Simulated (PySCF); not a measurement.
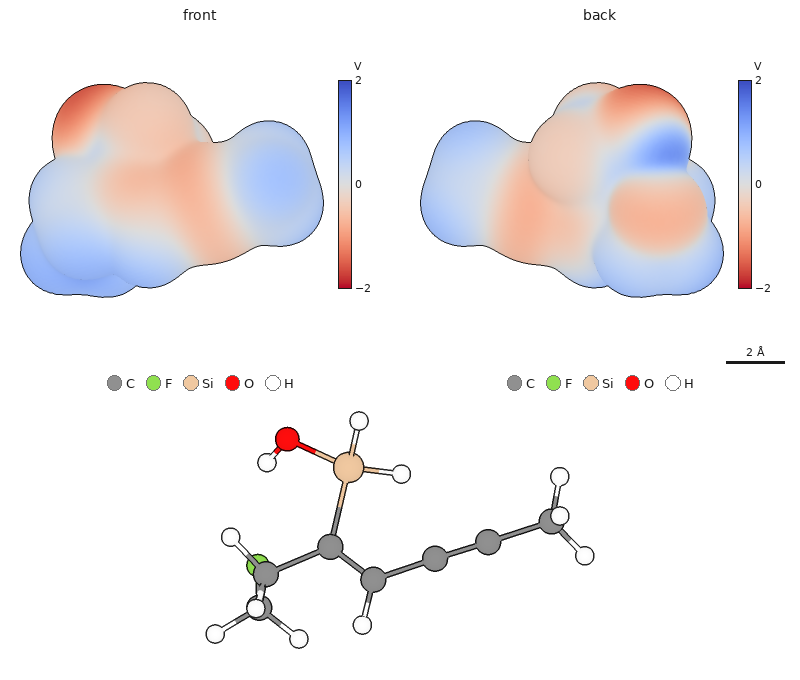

Figure 1: C7H11FOSi (SMILES CC#C/C=C(/CCF)[SiH2]O). The electrostatic potential painted on the density surface at 0.001 e/bohr³, seen from the front and from behind; red is negative and blue positive. The bare structure is drawn below in the same view.

Geometry: GFN2-xTB.

Computed with PBE0/pcSseg-1, SCF density, gas phase, non-relativistic in PySCF.

| atom | x (Å) | y (Å) | z (Å) |
| --- | --- | --- | --- |
| C | 4.1839 | -0.0532 | -0.4860 |
| C | 2.7618 | -0.3013 | -0.5443 |
| C | 1.5755 | -0.5042 | -0.5776 |
| C | 0.1954 | -0.7630 | -0.6534 |
| C | -0.6724 | -0.4254 | 0.3082 |
| C | -2.1332 | -0.7358 | 0.1149 |
| C | -2.8985 | 0.4630 | -0.4395 |
| F | -3.0289 | 1.4506 | 0.5145 |
| Si | -0.1145 | 0.4427 | 1.8963 |
| O | -1.3854 | 0.7127 | 2.8706 |
| H | 4.7286 | -0.9975 | -0.4983 |
| H | 4.4324 | 0.4865 | 0.4274 |
| H | 4.4966 | 0.5413 | -1.3447 |
| H | -0.1317 | -1.2704 | -1.5579 |
| H | -2.5842 | -1.0251 | 1.0663 |
| H | -2.2610 | -1.5579 | -0.5944 |
| H | -3.9167 | 0.1865 | -0.7325 |
| H | -2.3730 | 0.9163 | -1.2856 |
| H | 0.6989 | -0.4469 | 2.7161 |
| H | 0.5578 | 1.6945 | 1.5386 |
| H | -2.1404 | 1.2036 | 2.5510 |

Q: Describe the electrostatic potential map.

A: The most negative region (about −1.5 V, or −35 kcal/mol for a unit charge) lies over O10, the most positive (about +1.1 V, or +25 kcal/mol for a unit charge) over H21. O10 is a likely acceptor of a hydrogen bond.

Q: What dipole moment does the calculation give?

A: Its dipole moment is 2.70 D.

The PBE0/pcSseg-1 NMR shielding run behind this (21 atoms in its input) took 61 s of wall time on one thread of Arm Neoverse V1, with a peak memory of 1 GiB. The host was shared, so the time is rough.
